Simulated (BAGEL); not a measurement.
**HF/cc-pVDZ (density fitting with qzvpp-jkfit) run of BPH5Br (SMILES [PH3+][BH2-]Br)**

Aim: the vertical ionisation energy of BPH5Br at HF/cc-pVDZ (density fitting with qzvpp-jkfit), from 2 runs. 

The calculation is run with BAGEL 1.2.2.

5 further runs of the same task are left out: 3 that didn't finish, 2 set aside as unsound or not needed.

### 1 Starting point

The species is BPH5Br (8 atoms), meant as a singlet with charge 0. As SMILES, `[PH3+][BH2-]Br`. The coordinates come from a GFN2-xTB relaxation.

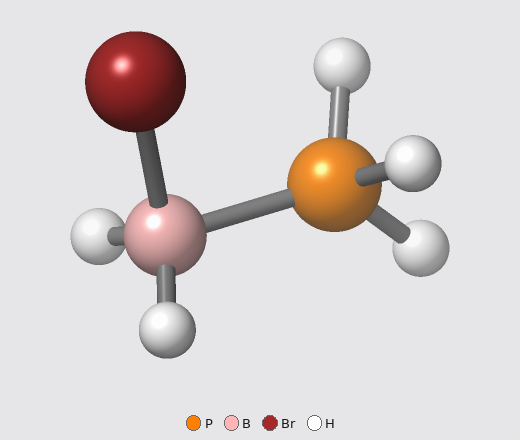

The structure, seen from a chosen angle (phosphorus orange, boron pink, bromine red, hydrogen white).

### 2 A single-point energy at HF/cc-pVDZ (density fitting with qzvpp-jkfit)

The input, input.json:

```json
{ "bagel" : [

{
  "title" : "molecule",
  "basis" : "cc-pvdz.json",
  "df_basis" : "qzvpp-jkfit",
  "angstrom" : true,
  "geometry" : [
    { "atom" : "P", "xyz" : [   -0.552170,    0.571140,   -0.291530 ] },
    { "atom" : "B", "xyz" : [    0.510210,   -0.968900,    0.139050 ] },
    { "atom" : "Br", "xyz" : [    1.674030,    0.046830,    1.412150 ] },
    { "atom" : "H", "xyz" : [   -1.633520,    0.650290,   -1.171600 ] },
    { "atom" : "H", "xyz" : [    0.174060,    1.643130,   -0.765050 ] },
    { "atom" : "H", "xyz" : [   -1.133950,    1.179170,    0.800510 ] },
    { "atom" : "H", "xyz" : [   -0.148120,   -1.784690,    0.690780 ] },
    { "atom" : "H", "xyz" : [    1.109460,   -1.336970,   -0.814320 ] }
  ]
},
{ "title" : "hf" },
{ "title" : "print", "file" : "orbitals.molden", "orbitals" : true }

]}
```

The basis set cc-pVDZ is read from a file made from the Basis Set Exchange's data (not shown).

Run with:

```bash
$ BAGEL_NUM_THREADS=1 BAGEL input.json > input.out
```

Output:

```text
* using 1 threads per process

  ===============================================================
  ===============================================================

  *** Geometry ***

  { "atom" : "P", "xyz" : [     -1.043450,      1.079298,     -0.550912 ] },
  { "atom" : "B", "xyz" : [      0.964157,     -1.830956,      0.262766 ] },
  { "atom" : "Br", "xyz" : [      3.163458,      0.088496,      2.668577 ] },
  { "atom" : "H", "xyz" : [     -3.086905,      1.228870,     -2.214003 ] },
  { "atom" : "H", "xyz" : [      0.328926,      3.105066,     -1.445735 ] },
  { "atom" : "H", "xyz" : [     -2.142855,      2.228308,      1.512745 ] },
  { "atom" : "H", "xyz" : [     -0.279906,     -3.372575,      1.305385 ] },
  { "atom" : "H", "xyz" : [      2.096576,     -2.526507,     -1.538842 ] },

  Number of auxiliary basis functions:      559

  Since a DF basis is specified, we compute 2- and 3-index integrals:
    o Being stored without compression. Storage requirement is 0.032 GB

  Number of basis functions:       84
  Number of electrons      :       60

    * METHOD: MOLECULE                             0.27

  *** RHF ***

  === Nuclear Repulsion ===
   227.0702740287

      * DIIS with orbital gradients will be used.

  === RHF iteration (cc-pvdz.json) ===
      0      -2940.63151392          0.01066914           0.09
      1      -2940.71406080          0.00345724           0.08
      2      -2940.72218201          0.00115435           0.09
      3      -2940.72318074          0.00020722           0.08
      4      -2940.72321069          0.00004725           0.08
      5      -2940.72321285          0.00001160           0.08
      6      -2940.72321299          0.00000259           0.08
      7      -2940.72321299          0.00000055           0.08
      8      -2940.72321300          0.00000019           0.08
      9      -2940.72321300          0.00000006           0.08
     10      -2940.72321300          0.00000002           0.08
     11      -2940.72321300          0.00000001           0.08
    * SCF iteration converged.

    * Permanent dipole moment:
           (    1.499041,    -0.953107,     0.969096) a.u.

    * METHOD: HF                                   1.21

    * METHOD: PRINT                                0.01

  ===============================================================
```

It took 1.7 s on 1 thread of Arm Neoverse V2, shared host; peak memory 0.14 GiB.

### 3 The doublet cation at the same level

The input, calc.json:

```json
{ "bagel": [

{
  "title": "molecule",
  "basis": "cc-pvdz.json",
  "df_basis": "qzvpp-jkfit",
  "angstrom": "true",
  "geometry": [
    { "atom": "P", "xyz": [      -0.552170,       0.571140,      -0.291530 ] },
    { "atom": "B", "xyz": [       0.510210,      -0.968900,       0.139050 ] },
    { "atom": "Br", "xyz": [       1.674030,       0.046830,       1.412150 ] },
    { "atom": "H", "xyz": [      -1.633520,       0.650290,      -1.171600 ] },
    { "atom": "H", "xyz": [       0.174060,       1.643130,      -0.765050 ] },
    { "atom": "H", "xyz": [      -1.133950,       1.179170,       0.800510 ] },
    { "atom": "H", "xyz": [      -0.148120,      -1.784690,       0.690780 ] },
    { "atom": "H", "xyz": [       1.109460,      -1.336970,      -0.814320 ] }
  ]
},

{
  "title": "uhf",
  "charge": 1,
  "nopen": 1
},

{
  "title": "print",
  "file": "orbitals.molden",
  "orbitals": "true"
}

]}
```

The basis set cc-pVDZ is read from a file made from the Basis Set Exchange's data (not shown).

Run with:

```bash
$ BAGEL_NUM_THREADS=1 BAGEL calc.json > calc.out
```

Output:

```text
* using 1 threads per process

  ===============================================================
  ===============================================================

  *** Geometry ***

  { "atom" : "P", "xyz" : [     -1.043450,      1.079298,     -0.550912 ] },
  { "atom" : "B", "xyz" : [      0.964157,     -1.830956,      0.262766 ] },
  { "atom" : "Br", "xyz" : [      3.163458,      0.088496,      2.668577 ] },
  { "atom" : "H", "xyz" : [     -3.086905,      1.228870,     -2.214003 ] },
  { "atom" : "H", "xyz" : [      0.328926,      3.105066,     -1.445735 ] },
  { "atom" : "H", "xyz" : [     -2.142855,      2.228308,      1.512745 ] },
  { "atom" : "H", "xyz" : [     -0.279906,     -3.372575,      1.305385 ] },
  { "atom" : "H", "xyz" : [      2.096576,     -2.526507,     -1.538842 ] },

  Number of auxiliary basis functions:      559

  Since a DF basis is specified, we compute 2- and 3-index integrals:
    o Being stored without compression. Storage requirement is 0.032 GB

  Number of basis functions:       84
  Number of electrons      :       60

    * METHOD: MOLECULE                             0.28

  *** Open-shell HF ***

  === Nuclear Repulsion ===
   227.0702740287

      * DIIS with orbital gradients will be used.

  === UHF iteration (cc-pvdz.json) ===
      0      -2940.25920057          0.02248189           0.17
      1      -2940.36947589          0.00767841           0.17
      2      -2940.38563111          0.00303762           0.17
      3      -2940.39009742          0.00177138           0.17
      4      -2940.39309224          0.00081536           0.17
      5      -2940.39404775          0.00045013           0.17
      6      -2940.39437500          0.00023202           0.17
      7      -2940.39447167          0.00017841           0.17
      8      -2940.39458549          0.00008838           0.17
      9      -2940.39461457          0.00003533           0.18
     10      -2940.39461838          0.00001187           0.18
     11      -2940.39461912          0.00000438           0.17
     12      -2940.39461941          0.00000221           0.17
     13      -2940.39461947          0.00000134           0.17
     14      -2940.39461949          0.00000081           0.17
     15      -2940.39461949          0.00000066           0.17
     16      -2940.39461949          0.00000063           0.17
     17      -2940.39461950          0.00000063           0.17
     18      -2940.39461950          0.00000063           0.17
     19      -2940.39461949          0.00000062           0.17
     20      -2940.39461949          0.00000060           0.17
     21      -2940.39461948          0.00000056           0.17
     22      -2940.39461947          0.00000048           0.17
     23      -2940.39461946          0.00000034           0.17
     24      -2940.39461945          0.00000020           0.17
     25      -2940.39461945          0.00000011           0.17
     26      -2940.39461945          0.00000006           0.17
     27      -2940.39461945          0.00000003           0.17
     28      -2940.39461945          0.00000002           0.17
     29      -2940.39461945          0.00000001           0.17
     30      -2940.39461945          0.00000001           0.17
     31      -2940.39461945          0.00000001           0.17
     32      -2940.39461945          0.00000001           0.17
    * SCF iteration converged.

    * S^2 (UHF) is 0.7593

    * Permanent dipole moment:
           (    1.139059,    -0.686609,     0.747150) a.u.

    * METHOD: UHF                                  5.90

    * METHOD: PRINT                                0.01

  ===============================================================
```

Run time: 6.6 s. Hardware: 1 thread of Arm Neoverse V2, shared host; peak memory 0.14 GiB.

### 4 Summary of results

Level: HF/cc-pVDZ (density fitting with qzvpp-jkfit).

| quantity | value |
| --- | --- |
| singlet BPH5Br: total energy | -2940.72321 Eh |
| singlet BPH5Br: dipole moment | 5.14 D |
| singlet BPH5Br: HOMO energy | -10.11 eV |
| singlet BPH5Br: LUMO energy | 3.78 eV |
| singlet BPH5Br: HOMO–LUMO gap | 13.89 eV |
| doublet cation: total energy | -2940.39462 Eh |
| doublet cation: ⟨S²⟩ | 0.759 |
| vertical ionisation energy (to the doublet cation) | 8.941 eV |

**Reading.** Removing an electron at fixed nuclei costs 8.94 eV (863 kJ/mol). −ε(HOMO) before ionisation, 10.11 eV, is 1.17 eV above this ionisation energy.
